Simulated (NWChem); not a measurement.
## How basis sets differ on SiClF2 (SMILES F[Si](F)Cl)

SiClF2 has 4 atoms, charge 0, and is taken as a doublet. SMILES: `F[Si](F)Cl`. The shape is that of a PBE0-D4/def2-TZVP optimisation.

Each level gives the vertical ionisation energy (to the singlet cation) (eV). The values are calculated.

| level | kind | program | value (eV) | CPU time (all runs) |
| --- | --- | --- | --- | --- |
| UM06-2X/DGauss-DZVP | hybrid meta-GGA | NWChem | 10.43 | 23 s |
| UM06-2X/LANL2DZ (core potential) | hybrid meta-GGA | NWChem | 10.76 | 9.8 s |
| UM06-2X/MIDI! | hybrid meta-GGA | NWChem | 10.00 | 16 s |
| UM06-2X/MINI | hybrid meta-GGA | NWChem | 10.71 | 6.7 s |
| UM06-2X/SBKJC-VDZ (core potential) | hybrid meta-GGA | NWChem | 10.76 | 10 s |
| UM06-2X/jorge-TZP | hybrid meta-GGA | NWChem | 10.18 | 81 s |
| UM06-2X/jorge-DZP | hybrid meta-GGA | NWChem | 10.26 | 26 s |

The values span 10.00 to 10.76 eV. CPU times are rough (shared hosts): they show what a rung costs within a factor of a few.

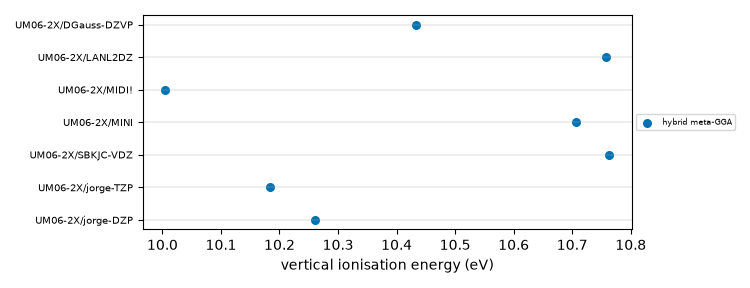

The values of the table, level by level.

Hardware for the timed runs behind this: one thread of Intel Xeon Platinum 8488C (Sapphire Rapids). The machines were shared with other jobs.
